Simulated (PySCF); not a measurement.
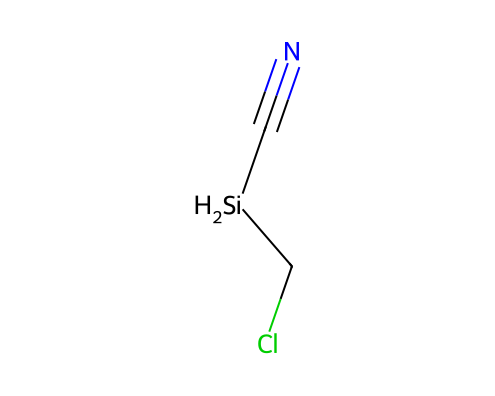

Source: calculation with PySCF.

> Give its SMILES.

N#C[SiH2]CCl

> Give the formula, hydrogens included.

C2H4ClNSi.

> An optimisation with PBE0-D3(BJ)/def2-SVP gave a structure of which point group?

C1. Other conformers may differ.

Run time: the PBE0-D3(BJ)/def2-SVP geometry optimisation behind this (9 atoms in its input) took 18 s of wall time on one thread of Arm Neoverse V1, with a peak memory of 0.4 GiB. The host was shared with other jobs, which can slow a run.
